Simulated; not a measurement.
```xyz
6
charge 1, multiplicity 1
C    -0.5170    0.7778   -0.1995
Si   -1.7675    0.3099   -1.3220
C     1.9705   -1.9476    0.4174
Cl    0.5983   -1.3835    0.8447
H     0.4648    1.1081   -0.5481
H    -0.7491    1.1354    0.8074
```

What structure does this define?

The species is C₂H₂ClSi⁺. Judged by distances it falls into 2 fragments: CH2Si, CCl. The point group is C1.

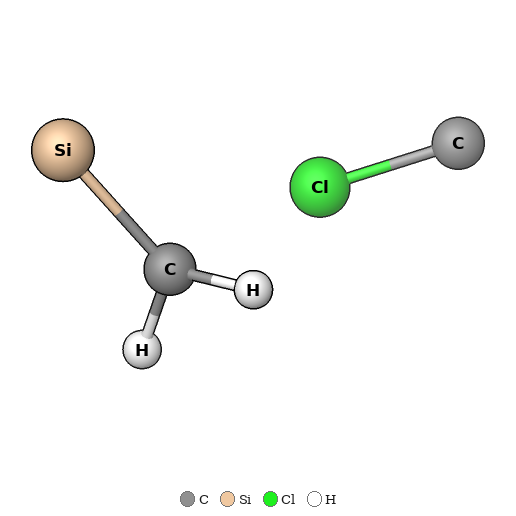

Source: calculation with the program.

Run time: the CCSD(T)/def2-TZVPP run behind this (6 atoms in its input) took 37 s on 2 threads of Arm Neoverse V2. The host was shared with other jobs. The program was a development build.
